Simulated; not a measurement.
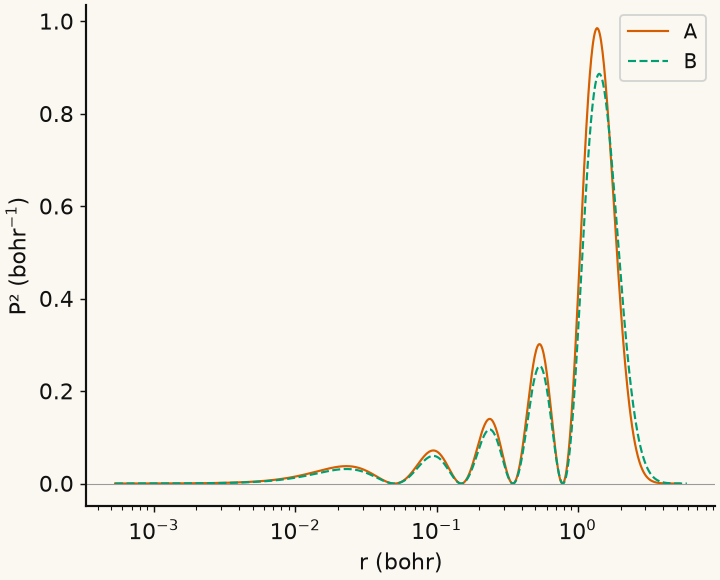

Two charge states of plutonium were computed: Pu²⁺ in [Rn] 5f6 (5f5/2: 6); Pu⁵⁺ in [Rn] 5f3 (5f5/2: 3). Computed with the in-house radial solver: Dirac Kohn-Sham, LDA (Slater exchange, Perdew-Wang correlation), spin-unpolarised, spherical densities, point nucleus.

The plot shows P² of the 6p1/2 orbital in both runs (large components where relativistic).

Assign A and B.

A is Pu⁵⁺ in [Rn] 5f3 (5f5/2: 3) (⟨r⟩ = 1.48 bohr, eigenvalue −84.2 eV); B is Pu²⁺ in [Rn] 5f6 (5f5/2: 6) (⟨r⟩ = 1.59 bohr, eigenvalue −43.3 eV). Fewer electrons screen less, so the orbital shrinks.

Cost: of two timed runs behind this, the shorter took 0.19 s of wall time and the longer 0.2 s, on one thread (processor not recorded).
